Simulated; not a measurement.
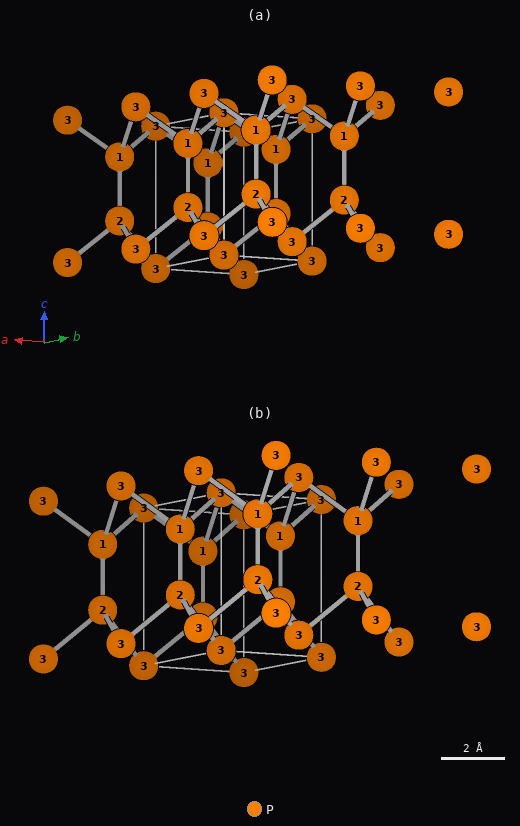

The structure of crystalline P (a generated structure, set up in P-6m2) (coarse preliminary run) before (top) and after (bottom) a relaxation, at one scale.

The picture is a ball-and-stick view of the cell of the calculation, repeated 2 × 3 × 1 with one cell outlined, seen from a free direction.

All numbers below come from DFT PBE, scalar-relativistic, plane waves, PAW. (plane-wave cutoff 420 eV; k-point mesh 6 × 6 × 4; occupations gaussian; smearing width 0.1 eV; no spin polarisation; cell and atoms relaxed; force threshold 0.04 eV/Å; at most 70 steps)

Question: Summarise the run.

Answer: Over 6 accepted moves (8 points after the start) the energy falls by 715 meV per atom. Largest force component: 3.4 eV/Å at the start, 0.00076 eV/Å at the end. The pressure goes from 52.84 to 0.15 GPa. At 2 points the geometry stayed and the basis and grid were re-selected for the new cell (energy shift of 12.4 meV per atom at most each time). The largest moves relative to the cell, 0.084 Å, are those of P1 and P2. P1 goes along −c. Cell: a = b 2.971 → 3.377 Å (+13.7 %), c 4.684 → 5.189 Å (+10.8 %). Volume +43.1 %. Some distances before and after: P1–P2 2.577 → 3.023 Å, P1–P1 2.971 → 3.377 Å, P1–P3 2.145 → 2.467 Å, P1–P2 (another image) 2.108 → 2.166 Å. The space group stays P-6m2 (No. 187).

The PBE cell relaxation behind this (3 atoms in its input) needed 12 s of wall time on one thread of Arm Neoverse V2, with a peak memory of 0.28 GiB. The command was `dft run input.yaml --threads 1 --pin off --max-ram 2560MiB --backend cpu --events-out ev --progress --plain --runs-dir out`. The host was shared, so the time is rough. The program was a development build.
